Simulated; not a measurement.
Run report: SiF3, single-point calculation

System: SiF3, multiplicity 2.
Method: PBE/def2-SVP, UKS.

The geometry was optimised with wB97X-V/def2-SVP.

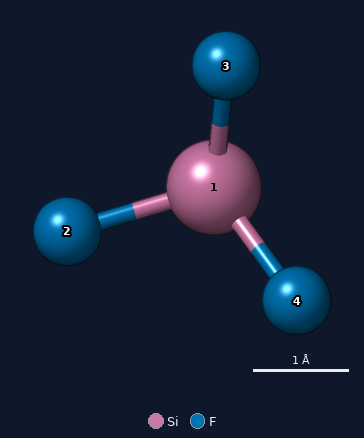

Figure 1. The structure as given in the input (ball-and-stick view, seen at a tilt; atoms are numbered from 1 in the order of the input). Bond lengths as drawn: F–Si 1.61 Å.

The input
```yaml
crystal:
  periodic: [false, false, false]
  atoms:
    - symbol: Si
      position_ang: [0.074935, 0.463073, -0.150979]
    - symbol: F
      position_ang: [-1.036505, 0.912377, -1.227145]
    - symbol: F
      position_ang: [1.521956, 0.665348, -0.829598]
    - symbol: F
      position_ang: [-0.022385, 1.471202, 1.101822]
basis:
  gaussian: {orbitals: def2-SVP}
hamiltonian: {xc: pbe}
magnetization: {spin_polarized: true, initial_magnetization: 1}
total_charge: 0
```

Launch command:
```bash
dft run run.yaml --threads 1 --pin off --max-ram 3480MiB --events-out events.jsonl --progress --plain --runs-dir runs
```

Output
```
Functional definition: PBE
  name "PBE"
  parameter kappa = 0.804
  parameter beta = 0.06672455060314922
  exchange = pbe_x(kappa = kappa, mu = beta*pi^2/3)
  correlation = pbe_c(beta = beta)
640 factors; their error is unknown
mean field evaluation 1: about -16006.7544 eV, gradient 3.6e1 eV
mean field evaluation 2: about -15992.3224 eV, gradient 7.7e1 eV
mean field evaluation 4: about -16010.7541 eV, gradient 7.3e-1 eV
mean field evaluation 8: about -16010.7063 eV, gradient 2.6e-2 eV
mean field -16010.70629545 eV, -588.3826039114 hartree, gradient 4.5e-5 eV, S^2 0.751119; 0 other end points of the search recorded, 0 dependent functions left out
reference -16010.70632251 eV, -588.3826049058 hartree; 21, 20 occupied and 39, 40 virtual orbitals, 640 factors
Total energy: -16010.70632251 eV, -588.3826049058 hartree
```

Results in brief

| quantity | value |
| --- | --- |
| outcome | converged |
| total energy | −588.382605 hartree |
| basis functions | 60 |
| ⟨S²⟩ | 0.751 |
| SCF solution under orbital rotations | stable |
| hardware | 1 thread of Arm Neoverse V1, 24 GiB of memory available, shared host |
| wall time | 1.3 s |
| peak memory | 0.094 GiB |
